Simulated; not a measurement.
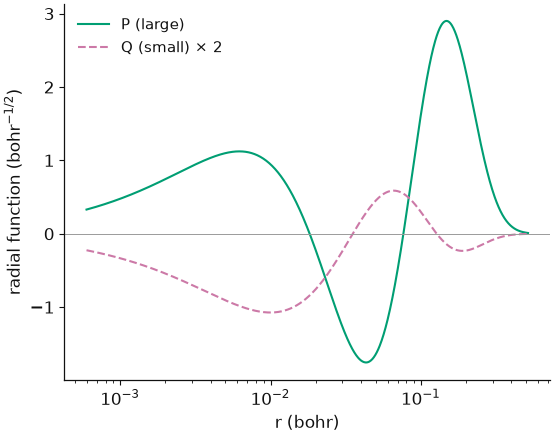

System: the polonium ion Po⁷²⁺, configuration [Ne] 3s2. Theory: Dirac Kohn-Sham, BLYP, spin-unpolarised, spherical densities, finite nucleus (computed with the in-house radial solver).

The plot shows the large and small radial components of one occupied spinor.

Question: Which spinor (n, l, j) is it?

Answer: It is 3s1/2. The spinor has κ = −1: the large component has l = 0 and 2 radial nodes (r = 0.0182 and 0.0764 bohr), the small one has l = 1. The small component carries 0.98 % of the norm; ⟨r⟩ = 0.155 bohr and the eigenvalue is −9515 eV. The nodes of P give n − l − 1 and its extent picks the shell; Q has as many nodes as P for κ < 0 and one more for κ > 0.

Timing: the run behind this took 0.08 s on one thread (processor not recorded).
